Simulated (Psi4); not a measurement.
# CaI (SMILES [Ca][I]) at 4 levels

We compute a comparison of 4 runs (UHF/def2-SVP, UHSE03/STO-3G, U-r2SCAN-3c/def2-mTZVPP, UBLYP/def2-TZVP) of CaI. 

Program for the calculation: Psi4 1.11.

3 further runs of the same task are left out: 1 that didn't finish, 2 set aside as unsound or not needed.

### 1 The molecule

The species is CaI (2 atoms), meant as a doublet with charge 0. SMILES: `[Ca][I]`. The shape comes from GFN2-xTB, which is rough for such elements, and wasn't checked as a minimum.

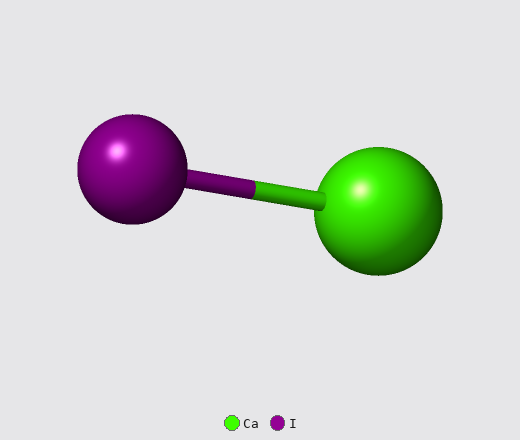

Viewed from a chosen angle; calcium green, iodine purple.

### 2 Energy and forces at UHF/def2-SVP (core potential) (run 1)

Input file input.dat:

```
memory 1600 MB

molecule m {
  0 2
  Ca
  I 1 R2

  R2 = 2.9272
  units angstrom
  symmetry c1
}

set globals {
  basis         def2-SVP
  reference     uhf
  puream        true
  e_convergence 1e-09
  d_convergence 1e-08
  scf_type      pk
  maxiter       200
}

e_tot, wfn = gradient('scf', return_wfn=True)
oeprop(wfn, 'WIBERG_LOWDIN_INDICES', 'MULLIKEN_CHARGES', 'DIPOLE')
print_variables()
```

The run is started by

```console
$ psi4 -n 1 input.dat output.dat
```

output.dat:

```text
[...]
  Running in c1 symmetry.
[...]
  Nuclear repulsion =   90.389657466179287
[...]
  Multiplicity = 2
[...]
  Nalpha       = 23
  Nbeta        = 22
[...]
    Number of basis functions: 50
[...]
   @UHF iter   1:  -973.19408630799921   -3.71197e+00   9.92346e-03 ADIIS/DIIS
[...]
   @UHF iter  14:  -973.40968728066196   -1.36424e-12   4.01263e-09 DIIS
[...]
   @S^2 Observed:                7.507393502E-01
[...]
  @UHF Final Energy:  -973.40968728066196
   => Energetics <=
    Nuclear Repulsion Energy =             90.3896574661792869
    One-Electron Energy =               -1625.9103404267189035
    Two-Electron Energy =                 562.1109956798777603
    Total Energy =                       -973.4096872806619558
  UHF NO Occupations:
  HONO-2 :   21  A 1.9999330
  HONO-1 :   22  A 1.9998061
[...]
  -Total Gradient:
     Atom            X                  Y                   Z
    ------   -----------------  -----------------  -----------------
       1       -0.000000000362     0.000000000016     0.000080023246
       2        0.000000000362    -0.000000000016    -0.000080023260
[...]
 Multipole Moments:
 ------------------------------------------------------------------------------------
     Multipole            Electronic (a.u.)      Nuclear  (a.u.)        Total (a.u.)
 ------------------------------------------------------------------------------------
 L = 1.  Multiply by 2.5417464519 to convert [e a0] to [Debye]
 Dipole X            :         -0.0000002            0.0000000           -0.0000002
 Dipole Y            :         -0.0000000            0.0000000           -0.0000000
 Dipole Z            :         48.8442067          -51.0183281           -2.1741215
 Magnitude           :                                                    2.1741215
[...]
```

Run time: 4.2 s. Hardware: 1 thread of Intel Xeon 6975P-C (Granite Rapids), shared host; peak memory 0.21 GiB.

### 3 A single-point energy at UHSE03/STO-3G (ZORA, ddCOSMO acetonitrile) (run 2)

Input file cai.json:

```json
{
 "schema_name": "qcschema_input",
 "schema_version": 1,
 "molecule": {
  "schema_name": "qcschema_molecule",
  "schema_version": 2,
  "symbols": ["Ca", "I"],
  "geometry": [0.0, 0.0, 0.0, 0.0, 0.0, 5.53160631],
  "molecular_charge": 0,
  "molecular_multiplicity": 2,
  "fix_symmetry": "c1",
  "fix_com": true,
  "fix_orientation": true
 },
 "driver": "energy",
 "model": {
  "method": "hse03",
  "basis": "STO-3G"
 },
 "keywords": {
  "reference": "uks",
  "scf_type": "pk",
  "puream": false,
  "relativistic": "zora",
  "ddx": true,
  "ddx_model": "cosmo",
  "ddx_solvent": "acetonitrile",
  "ddx_radii_set": "uff"
 }
}
```

The run is started by

```console
$ psi4 --qcschema cai.json -n 1 --memory 1600MB
```

stdout:

```text
[...]
  Running in c1 symmetry.
[...]
  Nuclear repulsion =  191.626073982116054
[...]
  Multiplicity = 2
[...]
  Nalpha       = 37
  Nbeta        = 36
[...]
    Number of basis functions: 42
[...]
   @UKS iter   1: -7763.21776027800661   -3.17408e+00   2.45487e-03 DIIS/ADIIS
[...]
   @UKS iter   6: -7763.23817478605179   -3.60842e-08   2.50677e-07 DIIS
[...]
   @S^2 Observed:                7.506333966E-01
[...]
  @UKS Final Energy: -7763.23817478605179
   => Energetics <=
    Nuclear Repulsion Energy =            191.6260739821160541
    One-Electron Energy =              -10989.2877330237024580
    Two-Electron Energy =                3196.2166090732134762
    DFT Exchange-Correlation Energy =    -161.7641400968426240
    Empirical Dispersion Energy =           0.0000000000000000
    VV10 Nonlocal Energy =                  0.0000000000000000
    DD Solvation Energy =                 -0.0289847208356740
    Total Energy =                      -7763.2381747860517862
[...]
 Multipole Moments:
 ------------------------------------------------------------------------------------
     Multipole            Electronic (a.u.)      Nuclear  (a.u.)        Total (a.u.)
 ------------------------------------------------------------------------------------
 L = 1.  Multiply by 2.5417464519 to convert [e a0] to [Debye]
 Dipole X            :          0.0000000            0.0000000            0.0000000
 Dipole Y            :          0.0000000            0.0000000            0.0000000
 Dipole Z            :       -295.7381557          293.1751344           -2.5630213
 Magnitude           :                                                    2.5630213
[...]
```

The result, in JSON:

```text
{
 "driver": "energy",
 "model": {
  "method": "hse03",
  "basis": "STO-3G"
 },
 "success": true,
 "return_result": -7763.238174786052,
 "properties": {
  "calcinfo_nbasis": 42,
  "calcinfo_nmo": 42,
  "calcinfo_nalpha": 37,
  "calcinfo_nbeta": 36,
  "calcinfo_natom": 2,
  "nuclear_repulsion_energy": 191.62607398211605,
  "return_energy": -7763.238174786052,
  "scf_one_electron_energy": -10989.287733023702,
  "scf_two_electron_energy": 3196.2166090732135,
  "scf_xc_energy": -161.76414009684262,
  "scf_dipole_moment": [2.5881554045287517e-15, 1.4706024705741824e-13, -2.5630213043546632],
  "scf_total_energy": -7763.238174786052,
  "scf_iterations": 6
 }
}
```

Run time: 6 s. Hardware: 1 thread of Intel Xeon 6975P-C (Granite Rapids), shared host; peak memory 0.28 GiB.

### 4 A single-point energy at U-r2SCAN-3c/def2-mTZVPP (density fitting, core potential) (run 3)

Input file calc.dat:

```
memory 1600 MB

molecule {
  0 2
  Ca
  I 1 R2

  R2 = 2.9272
  units angstrom
  no_reorient
  no_com
}

set {
  reference uks
  scf_type dfdirj+snlink
}

e_tot, wfn = energy("r2scan-3c", return_wfn=True)
```

The run is started by

```console
$ psi4 -n 1 calc.dat calc.out
```

calc.out:

```text
[...]
    !!!  WARNING: ECP capability is in beta. Please check occupations closely.  !!!
[...]
  Running in c2v symmetry.
[...]
  Nuclear repulsion =   90.389657466179287
[...]
  Multiplicity = 2
[...]
  Nalpha       = 23
  Nbeta        = 22
[...]
    Number of basis functions: 64
[...]
Warning! Irrep has more beta than alpha electrons in symmetry 1 orbitals.
Warning! Irrep has more beta than alpha electrons in symmetry 1 orbitals.
[...]
   @UKS iter   1:  -974.53624319173446   -1.79253e+00   3.09878e-02 DIIS/ADIIS
[...]
   @UKS iter  11:  -975.34506409367202   -3.31784e-09   3.92916e-07 DIIS
[...]
   @S^2 Observed:                7.505031069E-01
[...]
  @UKS Final Energy:  -975.34506409367202
   => Energetics <=
    Nuclear Repulsion Energy =             90.3896574661792869
    One-Electron Energy =               -1626.2306280102634446
    Two-Electron Energy =                 618.9159961648167609
    DFT Exchange-Correlation Energy =     -58.4195592245826276
    Empirical Dispersion Energy =          -0.0005304898219156
    VV10 Nonlocal Energy =                  0.0000000000000000
    Total Energy =                       -975.3450640936720220
[...]
 Multipole Moments:
 ------------------------------------------------------------------------------------
     Multipole            Electronic (a.u.)      Nuclear  (a.u.)        Total (a.u.)
 ------------------------------------------------------------------------------------
 L = 1.  Multiply by 2.5417464519 to convert [e a0] to [Debye]
 Dipole X            :          0.0000000            0.0000000            0.0000000
 Dipole Y            :          0.0000000            0.0000000            0.0000000
 Dipole Z            :         48.9328867          -51.0183281           -2.0854415
 Magnitude           :                                                    2.0854415
[...]
```

Run time: 8.1 s. Hardware: 1 thread of Intel Xeon 6975P-C (Granite Rapids), shared host; peak memory 0.4 GiB.

### 5 Energy and gradient at UBLYP/def2-TZVP (core potential) (run 4)

Input file calc.py:

```python
import psi4

psi4.set_memory(1600000000)
psi4.set_num_threads(1)
psi4.core.set_output_file('cai.out', False)

m = psi4.geometry("""
0 2
Ca
I 1 2.9272
symmetry c1
""")

options = {'basis': 'def2-TZVP', 'reference': 'uks', 'puream': True, 'e_convergence': 1e-09, 'd_convergence': 1e-08, 'scf_type': 'pk', 'dft_radial_points': 99, 'dft_spherical_points': 590, 'maxiter': 200}
psi4.set_options(options)

result, w = psi4.gradient('blyp', return_wfn=True)
psi4.oeprop(w, 'MAYER_INDICES', 'DIPOLE', 'MULLIKEN_CHARGES')
print('gradient / Eh bohr^-1')
print(result.np.round(6))
print(f'energy = {w.energy():.10f} Eh')
for k, v in sorted(psi4.core.scalar_variables().items()):
    print(f'{k:45s} {v:18.10f}')
```

The run is started by

```console
$ python calc.py
```

cai.out:

```text
[...]
    !!!  WARNING: ECP capability is in beta. Please check occupations closely.  !!!
[...]
  Running in c1 symmetry.
[...]
  Nuclear repulsion =   90.389657466179287
[...]
  Multiplicity = 2
[...]
  Nalpha       = 23
  Nbeta        = 22
[...]
    Number of basis functions: 86
[...]
   @UKS iter   1:  -974.82372507099842   -2.01701e+00   1.15032e-02 ADIIS/DIIS
[...]
   @UKS iter  13:  -975.30038425098803   -1.03455e-11   4.72880e-09 DIIS
[...]
   @S^2 Observed:                7.501872651E-01
[...]
  @UKS Final Energy:  -975.30038425098803
   => Energetics <=
    Nuclear Repulsion Energy =             90.3896574661792869
    One-Electron Energy =               -1626.6824825277049058
    Two-Electron Energy =                 619.2778597128408364
    DFT Exchange-Correlation Energy =     -58.2854189023031566
    Empirical Dispersion Energy =           0.0000000000000000
    VV10 Nonlocal Energy =                  0.0000000000000000
    Total Energy =                       -975.3003842509880315
[...]
  -Total Gradient:
     Atom            X                  Y                   Z
    ------   -----------------  -----------------  -----------------
       1       -0.000000004872     0.000000000138    -0.007875894052
       2        0.000000004868    -0.000000000137     0.007855526252
[...]
  Mulliken Charges: (a.u.)
   Center  Symbol    Alpha    Beta     Spin     Total
       1    CA    10.23279  9.26401  0.96878  0.50319
       2     I    12.76721 12.73599  0.03122 -0.50319
   Total alpha = 23.00000, Total beta = 22.00000, Total charge = -0.00000
  Mayer Bond Indices:
  Total Bond Index:
  Irrep: 1 Size: 2 x 2
                 1                   2
[...]
```

On the terminal:

```text
gradient / Eh bohr^-1
[[-0.        0.       -0.007876]
 [ 0.       -0.        0.007856]]
energy = -975.3003842510 Eh
CURRENT ENERGY                                   -975.3003842510
CURRENT REFERENCE ENERGY                         -975.3003842510
DD SOLVATION ENERGY                                 0.0000000000
DFT FUNCTIONAL TOTAL ENERGY                      -975.3003842510
DFT TOTAL ENERGY                                 -975.3003842510
DFT VV10 ENERGY                                     0.0000000000
DFT XC ENERGY                                     -58.2854189023
GRID ELECTRONS ALPHA                               22.9999997664
GRID ELECTRONS BETA                                21.9999997654
GRID ELECTRONS TOTAL                               44.9999995319
NUCLEAR REPULSION ENERGY                           90.3896574662
ONE-ELECTRON ENERGY                             -1626.6824825277
PCM POLARIZATION ENERGY                             0.0000000000
PE ENERGY                                           0.0000000000
SCF ITERATION ENERGY                             -975.3003842510
SCF ITERATIONS                                     13.0000000000
SCF TOTAL ENERGY                                 -975.3003842510
TWO-ELECTRON ENERGY                               619.2778597128
XC GRID RADIAL POINTS                              99.0000000000
XC GRID SPHERICAL POINTS                          590.0000000000
XC GRID TOTAL POINTS                           109488.0000000000
```

It took 15 s on 1 thread of Intel Xeon 6975P-C (Granite Rapids), shared host; peak memory 0.55 GiB.

### 6 All runs side by side

```csv
run,level,task,core potential,energy (Eh),dipole moment (D),HOMO energy (eV),LUMO energy (eV),wall time
1,UHF/def2-SVP (core potential),gradient,def2,-973.409687,5.53,-6.17,-0.15,4.2 s
2,"UHSE03/STO-3G (ZORA, ddCOSMO acetonitrile)",energy,none,-7763.238175,6.51,-1.65,0.25,6 s
3,"U-r2SCAN-3c/def2-mTZVPP (density fitting, core potential)",energy,def2,-975.345064,5.30,-4.09,-2.62,8.1 s
4,UBLYP/def2-TZVP (core potential),gradient,def2,-975.300384,4.85,-3.80,-3.06,15 s
```

### 7 Summary of results

| quantity | value |
| --- | --- |
| run 4: total energy | -975.30038 Eh |
| run 4: dipole moment | 4.85 D |
| run 4: HOMO energy (highest over α and β) | -3.80 eV |
| run 4: LUMO energy (lowest over α and β) | -3.06 eV |
| run 4: ⟨S²⟩ | 0.750 |
| run 4: largest force on an atom | 0.405 eV/Å |

What this shows: The dipole moment (its size) runs from 4.85 D (UBLYP/def2-TZVP) to 6.51 D (UHSE03/STO-3G). The two ends differ in method and basis and solvent and Hamiltonian and core potential. Totals of different functionals can't be ranked against each other. Some runs of one species differ in core potentials or relativity; totals across that change don't compare. In run 2 the basis is minimal, so the values are rough. All runs together took 34 s, the longest 15 s.
